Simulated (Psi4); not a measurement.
## Single-point calculation, with input and output: GeH2O2F2

- system: GeH2O2F2, SMILES [OH][Ge]([OH])([F])[F]
- method: PBE/def2-TZVPP, RKS (Psi4 1.11)

The geometry comes from this level: PBE0-D4/def2-TZVP.

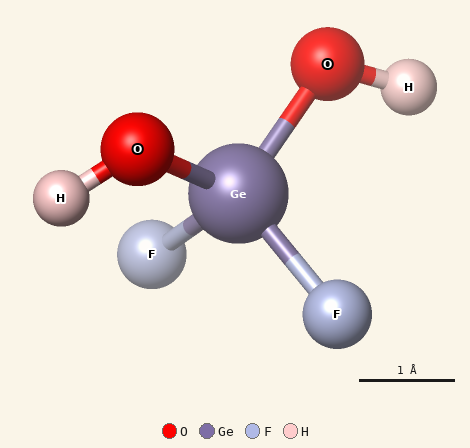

*The structure as given in the input (ball-and-stick view, seen at a tilt). Sticks mark near contacts.*

The input (calc.py)
```python
import psi4

psi4.set_memory('1600 MB')
psi4.set_num_threads(1)
psi4.core.set_output_file('f2geh2o2.out', False)

m = psi4.geometry("""
0 1
O     -1.202000     0.550200     0.958800
Ge    -0.006900    -0.013600    -0.161000
O      1.391200    -0.528200     0.722300
F     -0.573400    -1.311100    -1.130200
F      0.347300     1.232700    -1.285900
H     -1.781300     1.218200     0.581300
H      1.886500    -1.216300     0.269100
units angstrom
symmetry c1
""")

psi4.set_options({
    'basis': 'def2-TZVPP',
    'reference': 'rks',
    'scf_type': 'df',
    'basis_guess': True,
})

e_tot = psi4.energy('pbe', molecule=m)
print('E =', round(e_tot, 9))
```

Launch command:
```bash
python calc.py
```

Output
```
//>>>>>>>>>>>>>>>>>>>>>>>>>>>>>>>>>>>//
  //    Guess SCF, def2-sv_p_ Basis    //
  //<<<<<<<<<<<<<<<<<<<<<<<<<<<<<<<<<<<//

   => Loading Basis Set <=

    Name: DEF2-SV_P_
    Role: ORBITAL
    Keyword: BASIS

         ---------------------------------------------------------
                           SCF Castup computation
         ---------------------------------------------------------
                                   SCF
                              RKS Reference
                        1 Threads,   1525 MiB Core
         ---------------------------------------------------------

  ==> Geometry <==

    Molecular point group: c1
    Full point group: C1

    Geometry (in Angstrom), charge = 0, multiplicity = 1:

       Center              X                  Y                   Z               Mass
    ------------   -----------------  -----------------  -----------------  -----------------
         O           -1.190532796554     0.564872073884     1.164779528092    15.994914619570
         GE           0.004567203446     0.001072073884     0.044979528092    73.921177761000
         O            1.402667203446    -0.513527926116     0.928279528092    15.994914619570
         F           -0.561932796554    -1.296427926116    -0.924220471908    18.998403162730
         F            0.358767203446     1.247372073884    -1.079920471908    18.998403162730
         H           -1.769832796554     1.232872073884     0.787279528092     1.007825032230
         H            1.897967203446    -1.201627926116     0.475079528092     1.007825032230

  Running in c1 symmetry.

  Rotational constants: A =      0.11913  B =      0.11781  C =      0.11128 [cm^-1]
  Rotational constants: A =   3571.57177  B =   3531.79138  C =   3336.00580 [MHz]
  Nuclear repulsion =  447.942514351373745

  Charge       = 0
  Multiplicity = 1
  Electrons    = 68
  Nalpha       = 34
  Nbeta        = 34

  ==> Algorithm <==

  SCF Algorithm Type is DF.
  DIIS enabled.
  MOM disabled.
  Fractional occupation disabled.
  Guess Type is SAD.
  Energy threshold   = 1.00e-06
  Density threshold  = 1.00e-06
  Integral threshold = 1.00e-12

  ==> Primary Basis <==

  Basis Set: DEF2-SV_P_
    Blend: DEF2-SV_P_
    Number of shells: 40
    Number of basis functions: 92
    Number of Cartesian functions: 99
    Spherical Harmonics?: true
    Max angular momentum: 2

  ==> DFT Potential <==

   => LibXC <=

    Version 7.1.2

   => Composite Functional: PBE <=

    PBE GGA Exchange-Correlation Functional

    Deriv               =              1
    GGA                 =           TRUE
    Meta                =          FALSE

    Exchange Hybrid     =          FALSE
    MP2 Hybrid          =          FALSE

   => Exchange Functionals <=

    1.0000     XC_GGA_X_PBE

   => Correlation Functionals <=

    1.0000     XC_GGA_C_PBE

   => LibXC Density Thresholds  <==

    XC_GGA_C_PBE:  1.00E-12
    XC_GGA_X_PBE:  1.00E-15

   => Molecular Quadrature <=

    Radial Scheme          =       TREUTLER
    Pruning Scheme         =           NONE
    Nuclear Scheme         =       TREUTLER

    Blocking Scheme        =         OCTREE
    BS radius alpha        =              1
    Pruning alpha          =              1
    Radial Points          =             75
    Spherical Points       =            302
    Total Points           =         152075
    Total Blocks           =           1196
    Max Points             =            256
    Max Functions          =             89
    Weights Tolerance      =       1.00E-15

   => Loading Basis Set <=

    Name: (DEF2-SV_P_ AUX)
    Role: JKFIT
    Keyword: DF_BASIS_SCF

  ==> Integral Setup <==

  DFHelper Memory: AOs need 0.043 GiB; user supplied 0.844 GiB.
  SCF_SUBTYPE=INCORE selected. In-core MEM_DF algorithm will be used.
  Using in-core AOs.

  ==> MemDFJK: Density-Fitted J/K Matrices <==

    J tasked:                   Yes
    K tasked:                    No
    wK tasked:                   No
    Memory [MiB]:               864
    Algorithm:                 Core
    Schwarz Cutoff:           1E-12
    Mask sparsity (%):       1.6541
    Fitting Condition:        1E-10

   => Auxiliary Basis Set <=

  Basis Set: (DEF2-SV_P_ AUX)
    Blend: DEF2-UNIVERSAL-JKFIT
    Number of shells: 172
    Number of basis functions: 610
    Number of Cartesian functions: 783
    Spherical Harmonics?: true
    Max angular momentum: 5

  Cached 100.0% of DFT collocation blocks in 0.273 [GiB].

  Minimum eigenvalue in the overlap matrix is 2.5410274230E-02.
  Reciprocal condition number of the overlap matrix is 6.5673968848E-03.
    Using symmetric orthogonalization.

  ==> Pre-Iterations <==

  SCF Guess: Superposition of Atomic Densities via on-the-fly atomic UHF (no occupation information).

   -------------------------
    Irrep   Nso     Nmo
   -------------------------
     A         92      92
   -------------------------
    Total      92      92
   -------------------------

  ==> Iterations <==

                           Total Energy        Delta E     RMS |[F,P]|

   @DF-RKS iter SAD: -2423.98028017152774   -2.42398e+03   0.00000e+00
   @DF-RKS iter   1: -2425.90895694335723   -1.92868e+00   2.71120e-02 ADIIS/DIIS
   @DF-RKS iter   2: -2423.52540898014195    2.38355e+00   5.18405e-02 ADIIS/DIIS
   @DF-RKS iter   3: -2427.20892138745421   -3.68351e+00   4.80337e-03 ADIIS/DIIS
   @DF-RKS iter   4: -2427.22217640321651   -1.32550e-02   3.01410e-03 ADIIS/DIIS
   @DF-RKS iter   5: -2427.24749209192350   -2.53157e-02   2.74275e-04 ADIIS/DIIS
   @DF-RKS iter   6: -2427.24761591221250   -1.23820e-04   1.63278e-04 ADIIS/DIIS
   @DF-RKS iter   7: -2427.24769852094460   -8.26087e-05   2.30491e-05 DIIS
   @DF-RKS iter   8: -2427.24770004471293   -1.52377e-06   1.72930e-06 DIIS
   @DF-RKS iter   9: -2427.24770005346272   -8.74979e-09   3.36876e-07 DIIS
  Energy and wave function converged.

  ==> Post-Iterations <==

   Electrons on quadrature grid:
      Ntotal   =   67.9999645294 ; deviation = -3.547e-05

    Orbital Energies [Eh]
    ---------------------

    Doubly Occupied:

       1A   -397.087411     2A    -49.213283     3A    -43.840778
       4A    -43.840570     5A    -43.839957     6A    -24.253873
       7A    -24.253820     8A    -18.786023     9A    -18.785957
      10A     -6.046909    11A     -4.265557    12A     -4.265142
      13A     -4.263249    14A     -1.187855    15A     -1.181704
      16A     -1.177792    17A     -1.169486    18A     -1.168636
      19A     -1.053033    20A     -1.023011    21A     -0.928294
      22A     -0.914301    23A     -0.551737    24A     -0.463682
      25A     -0.459908    26A     -0.415856    27A     -0.382002
      28A     -0.366721    29A     -0.351312    30A     -0.342925
      31A     -0.330010    32A     -0.320648    33A     -0.297976
      34A     -0.293555

    Virtual:

      35A     -0.058681    36A      0.020398    37A      0.042407
      38A      0.059130    39A      0.092543    40A      0.111132
      41A      0.175159    42A      0.301823    43A      0.307962
      44A      0.343784    45A      0.409639    46A      0.446987
      47A      0.539676    48A      0.594060    49A      0.641086
      50A      0.664001    51A      0.688099    52A      0.906924
      53A      0.917684    54A      0.946818    55A      0.946887
      56A      1.089786    57A      1.108303    58A      1.118846
      59A      1.138318    60A      1.146038    61A      1.187974
      62A      1.202410    63A      1.236440    64A      1.379704
      65A      1.423843    66A      1.607586    67A      1.718735
      68A      2.128566    69A      2.149640    70A      2.165995
      71A      2.298197    72A      2.323695    73A      2.482789
      74A      2.500009    75A      2.504685    76A      2.546621
      77A      2.603045    78A      2.638299    79A      2.826840
      80A      2.870083    81A      2.904066    82A      2.953585
      83A      2.967128    84A      2.976496    85A      2.988427
      86A      3.018389    87A      3.058946    88A      3.132477
      89A      3.135498    90A      3.185696    91A      3.367099
      92A      3.460540

    Final Occupation by Irrep:
              A
    DOCC [    34 ]
    NA   [    34 ]
    NB   [    34 ]

  @DF-RKS Final Energy: -2427.24770005346272

   => Energetics <=

    Nuclear Repulsion Energy =            447.9425143513737453
    One-Electron Energy =               -4273.5496366760171441
    Two-Electron Energy =                1515.7320623065354539
    DFT Exchange-Correlation Energy =    -117.3726400353545358
    Empirical Dispersion Energy =           0.0000000000000000
    VV10 Nonlocal Energy =                  0.0000000000000000
    Total Energy =                      -2427.2477000534627223

Computation Completed

  //>>>>>>>>>>>>>>>>>>>>>>>>>>>>>>>>>>>//
  //                PBE                //
  //<<<<<<<<<<<<<<<<<<<<<<<<<<<<<<<<<<<//

   => Loading Basis Set <=

    Name: DEF2-TZVPP
    Role: ORBITAL
    Keyword: BASIS

         ---------------------------------------------------------
                                   SCF
                              RKS Reference
                        1 Threads,   1525 MiB Core
         ---------------------------------------------------------

  ==> Geometry <==

    Molecular point group: c1
    Full point group: C1

    Geometry (in Angstrom), charge = 0, multiplicity = 1:

       Center              X                  Y                   Z               Mass
    ------------   -----------------  -----------------  -----------------  -----------------
         O           -1.190532796554     0.564872073884     1.164779528092    15.994914619570
         GE           0.004567203446     0.001072073884     0.044979528092    73.921177761000
         O            1.402667203446    -0.513527926116     0.928279528092    15.994914619570
         F           -0.561932796554    -1.296427926116    -0.924220471908    18.998403162730
         F            0.358767203446     1.247372073884    -1.079920471908    18.998403162730
         H           -1.769832796554     1.232872073884     0.787279528092     1.007825032230
         H            1.897967203446    -1.201627926116     0.475079528092     1.007825032230

  Running in c1 symmetry.

  Rotational constants: A =      0.11913  B =      0.11781  C =      0.11128 [cm^-1]
  Rotational constants: A =   3571.57177  B =   3531.79138  C =   3336.00580 [MHz]
  Nuclear repulsion =  447.942514351373745

  Charge       = 0
  Multiplicity = 1
  Electrons    = 68
  Nalpha       = 34
  Nbeta        = 34

  ==> Algorithm <==

  SCF Algorithm Type is DF.
  DIIS enabled.
  MOM disabled.
  Fractional occupation disabled.
  Guess Type is SAD.
  Energy threshold   = 1.00e-06
  Density threshold  = 1.00e-06
  Integral threshold = 1.00e-12

  ==> Primary Basis <==

  Basis Set: DEF2-TZVPP
    Blend: DEF2-TZVPP
    Number of shells: 72
    Number of basis functions: 200
    Number of Cartesian functions: 229
    Spherical Harmonics?: true
    Max angular momentum: 3

  ==> DFT Potential <==

   => LibXC <=

    Version 7.1.2

   => Composite Functional: PBE <=

    PBE GGA Exchange-Correlation Functional

    Deriv               =              1
    GGA                 =           TRUE
    Meta                =          FALSE

    Exchange Hybrid     =          FALSE
    MP2 Hybrid          =          FALSE

   => Exchange Functionals <=

    1.0000     XC_GGA_X_PBE

   => Correlation Functionals <=

    1.0000     XC_GGA_C_PBE

   => LibXC Density Thresholds  <==

    XC_GGA_C_PBE:  1.00E-12
    XC_GGA_X_PBE:  1.00E-15

   => Molecular Quadrature <=

    Radial Scheme          =       TREUTLER
    Pruning Scheme         =           NONE
    Nuclear Scheme         =       TREUTLER

    Blocking Scheme        =         OCTREE
    BS radius alpha        =              1
    Pruning alpha          =              1
    Radial Points          =             75
    Spherical Points       =            302
    Total Points           =         151927
    Total Blocks           =           1192
    Max Points             =            256
    Max Functions          =            193
    Weights Tolerance      =       1.00E-15

   => Loading Basis Set <=

    Name: (DEF2-TZVPP AUX)
    Role: JKFIT
    Keyword: DF_BASIS_SCF

  Computing basis projection from DEF2-SV_P_ to DEF2-TZVPP

  ==> Integral Setup <==

  DFHelper Memory: AOs need 0.187 GiB; user supplied 0.551 GiB.
  SCF_SUBTYPE=INCORE selected. In-core MEM_DF algorithm will be used.
  Using in-core AOs.

  ==> MemDFJK: Density-Fitted J/K Matrices <==

    J tasked:                   Yes
    K tasked:                    No
    wK tasked:                   No
    Memory [MiB]:               563
    Algorithm:                 Core
    Schwarz Cutoff:           1E-12
    Mask sparsity (%):       4.4700
    Fitting Condition:        1E-10

   => Auxiliary Basis Set <=

  Basis Set: (DEF2-TZVPP AUX)
    Blend: DEF2-UNIVERSAL-JKFIT
    Number of shells: 172
    Number of basis functions: 610
    Number of Cartesian functions: 783
    Spherical Harmonics?: true
    Max angular momentum: 5

  Cached 100.0% of DFT collocation blocks in 0.567 [GiB].

  Minimum eigenvalue in the overlap matrix is 1.9546130754E-03.
  Reciprocal condition number of the overlap matrix is 3.5625732553E-04.
    Using symmetric orthogonalization.

  ==> Pre-Iterations <==

  SCF Guess: Orbitals guess was supplied from a previous computation.

   -------------------------
    Irrep   Nso     Nmo
   -------------------------
     A        200     200
   -------------------------
    Total     200     200
   -------------------------

  ==> Iterations <==

                           Total Energy        Delta E     RMS |[F,P]|

   @DF-RKS iter   0: -2427.74620289285895   -2.42775e+03   1.51465e-02
   @DF-RKS iter   1: -2427.98238073866059   -2.36178e-01   4.02061e-04 ADIIS/DIIS
   @DF-RKS iter   2: -2427.98178126354151    5.99475e-04   5.19700e-04 ADIIS/DIIS
   @DF-RKS iter   3: -2427.98388211568272   -2.10085e-03   1.18680e-04 ADIIS/DIIS
   @DF-RKS iter   4: -2427.98402540405914   -1.43288e-04   4.15854e-05 DIIS
   @DF-RKS iter   5: -2427.98404593217219   -2.05281e-05   1.31740e-05 DIIS
   @DF-RKS iter   6: -2427.98404755440333   -1.62223e-06   6.88478e-06 DIIS
   @DF-RKS iter   7: -2427.98404814596370   -5.91560e-07   4.03810e-07 DIIS
  Energy and wave function converged.

  ==> Post-Iterations <==

   Electrons on quadrature grid:
      Ntotal   =   67.9999998612 ; deviation = -1.388e-07

    Orbital Energies [Eh]
    ---------------------

    Doubly Occupied:

       1A   -397.131709     2A    -49.230914     3A    -43.844946
       4A    -43.844612     5A    -43.843907     6A    -24.252696
       7A    -24.252672     8A    -18.788651     9A    -18.788640
      10A     -6.046352    11A     -4.263151    12A     -4.262455
      13A     -4.260248    14A     -1.189224    15A     -1.181610
      16A     -1.176090    17A     -1.167716    18A     -1.166672
      19A     -1.079273    20A     -1.049641    21A     -0.945472
      22A     -0.930709    23A     -0.556961    24A     -0.469944
      25A     -0.467951    26A     -0.426725    27A     -0.393975
      28A     -0.380184    29A     -0.365033    30A     -0.355742
      31A     -0.342757    32A     -0.334209    33A     -0.310734
      34A     -0.306774

    Virtual:

      35A     -0.069558    36A      0.003103    37A      0.026010
      38A      0.047303    39A      0.070850    40A      0.098321
      41A      0.198999    42A      0.204490    43A      0.211969
      44A      0.262515    45A      0.273830    46A      0.277944
      47A      0.312397    48A      0.329607    49A      0.339813
      50A      0.370108    51A      0.388420    52A      0.453843
      53A      0.454724    54A      0.462040    55A      0.477627
      56A      0.493858    57A      0.535680    58A      0.556929
      59A      0.596896    60A      0.622927    61A      0.642391
      62A      0.649203    63A      0.680664    64A      0.743151
      65A      0.767106    66A      0.784809    67A      0.803175
      68A      0.821947    69A      0.876490    70A      0.903871
      71A      0.943081    72A      0.947007    73A      0.956363
      74A      0.986000    75A      0.987724    76A      1.000087
      77A      1.040279    78A      1.056528    79A      1.117583
      80A      1.150697    81A      1.160354    82A      1.234840
      83A      1.253318    84A      1.293133    85A      1.395459
      86A      1.672079    87A      1.678450    88A      1.731930
      89A      1.774399    90A      1.787747    91A      1.802493
      92A      1.866871    93A      1.877979    94A      1.926382
      95A      1.961582    96A      1.981764    97A      1.991938
      98A      2.030714    99A      2.118923   100A      2.252927
     101A      2.262314   102A      2.271576   103A      2.285844
     104A      2.315566   105A      2.364208   106A      2.437359
     107A      2.439344   108A      2.526034   109A      2.553594
     110A      2.562057   111A      2.566623   112A      2.660426
     113A      2.733056   114A      2.771256   115A      2.794244
     116A      2.826264   117A      3.014860   118A      3.121965
     119A      3.151889   120A      3.178363   121A      3.183092
     122A      3.204208   123A      3.213595   124A      3.227290
     125A      3.255708   126A      3.267590   127A      3.268095
     128A      3.427723   129A      3.432804   130A      3.472900
     131A      3.526225   132A      3.561737   133A      3.717476
     134A      3.765185   135A      3.855322   136A      3.901204
     137A      3.945015   138A      3.947620   139A      3.987654
     140A      4.077026   141A      4.120001   142A      4.159152
     143A      4.700092   144A      4.764001   145A      4.799284
     146A      4.847894   147A      4.852915   148A      5.035347
     149A      5.063780   150A      5.108823   151A      5.164053
     152A      5.268772   153A      5.310185   154A      5.328798
     155A      5.379756   156A      5.827366   157A      6.230969
     158A      6.232180   159A      6.353023   160A      6.385097
     161A      6.389583   162A      6.417040   163A      6.479485
     164A      6.489506   165A      6.493605   166A      6.498765
     167A      6.687890   168A      6.709632   169A      6.718950
     170A      6.722924   171A      6.727309   172A      6.728405
     173A      6.731318   174A      6.738191   175A      6.748628
     176A      6.771539   177A      6.785894   178A      6.788540
     179A      6.816149   180A      6.829060   181A      6.845230
     182A      6.848312   183A      6.985060   184A      7.067060
     185A      7.221359   186A      7.226273   187A      8.121567
     188A      8.126126   189A      8.152627   190A      8.179104
     191A      8.363935   192A      8.421157   193A      8.452428
     194A      8.480047   195A      8.695544   196A      8.754013
     197A     43.270489   198A     43.376264   199A     56.418286
     200A     56.560224

    Final Occupation by Irrep:
              A
    DOCC [    34 ]
    NA   [    34 ]
    NB   [    34 ]

  @DF-RKS Final Energy: -2427.98404814596370

   => Energetics <=

    Nuclear Repulsion Energy =            447.9425143513737453
    One-Electron Energy =               -4274.4344278163362105
    Two-Electron Energy =                1515.9025471832360381
    DFT Exchange-Correlation Energy =    -117.3946818642369578
    Empirical Dispersion Energy =           0.0000000000000000
    VV10 Nonlocal Energy =                  0.0000000000000000
    Total Energy =                      -2427.9840481459636976

Computation Completed

Properties will be evaluated at   0.000000,   0.000000,   0.000000 [a0]

Properties computed using the SCF density matrix

 Multipole Moments:

 ------------------------------------------------------------------------------------
     Multipole            Electronic (a.u.)      Nuclear  (a.u.)        Total (a.u.)
 ------------------------------------------------------------------------------------

 L = 1.  Multiply by 2.5417464519 to convert [e a0] to [Debye]
 Dipole X            :         -0.2676964            0.2699849            0.0022884
 Dipole Y            :         -0.0653918            0.0657644            0.0003726
 Dipole Z            :         -2.6420227            2.6624501            0.0204274
 Magnitude           :                                                    0.0205586

 ------------------------------------------------------------------------------------

	total time  =         13 seconds =       0.22 minutes
```

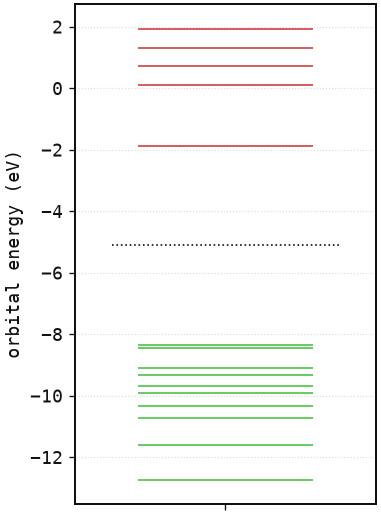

*Orbital energies near the frontier; the dotted line parts filled from empty levels, and levels within 0.02 eV of each other stand side by side.*

Highest filled −8.35 eV, lowest empty −1.89 eV, 6.46 eV apart.

Results in brief

```csv
quantity,value
outcome,converged
total energy,−2427.984048 hartree
basis functions,200
HOMO,−8.35 eV
LUMO,−1.89 eV
dipole moment,0.05 D
hardware,"1 thread of Intel Xeon @ 2.60GHz (Ice Lake), 24 GiB of memory available, shared host"
wall time,14 s
peak memory,1 GiB
```
